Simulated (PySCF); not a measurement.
## Run report: C$_{2}$F$_{3}$Si, single-point calculation

The run: single-point calculation of C$_{2}$F$_{3}$Si, multiplicity 2. Method and program: BP86/x2c-TZVPPall, UKS, sfX2C (PySCF 2.14.0).

The geometry comes from this level: PBE0-D4/def2-TZVP.

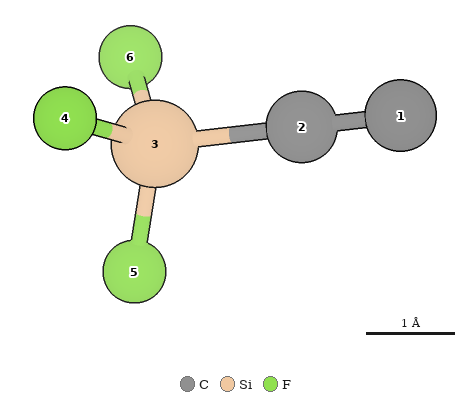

Fig. 1: The input geometry (ball-and-stick view, seen at a tilt; atoms are numbered from 1 in the order of the input).

### Input file (calc.py)
```python
from pyscf import gto, dft

molecule = gto.M(
    atom='''
C     -0.330200    -2.361200     0.703200
C     -0.165800    -1.214800     0.356500
Si     0.078600     0.488400    -0.158600
F     -1.011900     0.906200    -1.204900
F      1.491100     0.664500    -0.816000
F     -0.019800     1.452900     1.073600
''',
    max_memory=1860,
    verbose=3,
    basis='x2c-tzvppall',
    spin=1,
)

calc0 = dft.UKS(molecule)
calc0.xc = 'bp86'
calc0 = calc0.x2c()
calc0.grids.level = 4
calc0.conv_tol = 1e-10
calc0.kernel()
if not calc0.converged:
    calc0 = calc0.newton().run(calc0.mo_coeff, calc0.mo_occ)

etot = calc0.e_tot
print('E = %.10f Eh' % etot)
```

Hardware: 1 thread of Arm Neoverse V1, 24 GiB of memory available, shared host.

Run as:
```bash
OMP_NUM_THREADS=1 python calc.py
```

### Log
```
WARN: HOMO -0.317783792132318 >= LUMO -0.317783792132316

WARN: HOMO -0.245938888180742 >= LUMO -0.245893990570518

converged SCF energy = -666.360783656605  <S^2> = 0.77013806  2S+1 = 2.0200377
E = -666.3607836566 Eh
```

### Key numbers

```tsv
quantity	value
outcome	converged
total energy	−666.360784 hartree
basis functions	197
⟨S²⟩	0.770
dipole moment	1.15 D
wall time	1.7 min
peak memory	1.8 GiB
```
